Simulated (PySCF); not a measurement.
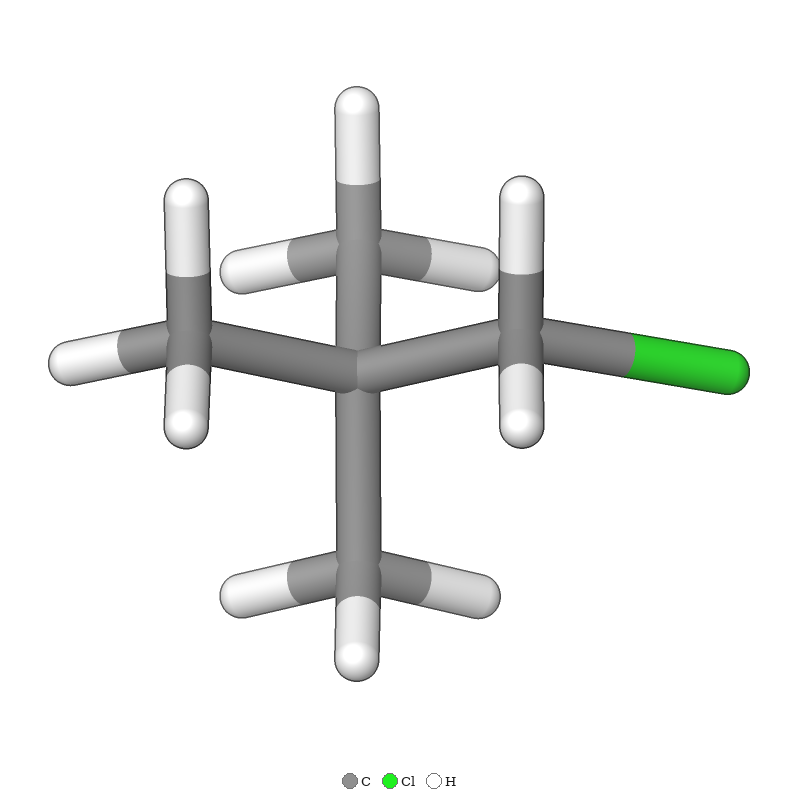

The geometry was computed by an optimisation with GFN2-xTB. No frequency run is at hand to confirm it as a minimum. Properties computed with CAM-B3LYP/def2-SVPD, gas phase (PySCF 2.14.0). Excitations: vertical, linear response.

> What is the brightest of the 8 lowest singlets?

9.10 eV.

> What is the lowest vertical singlet excitation?

7.47 eV.

> Estimate the HOMO energy (Kohn–Sham orbital).

−9.71 eV.

> What is the dipole moment?

2.06 D.

The TDDFT CAM-B3LYP/def2-SVPD run behind this (17 atoms in its input) took 39 s on one thread (processor not recorded).
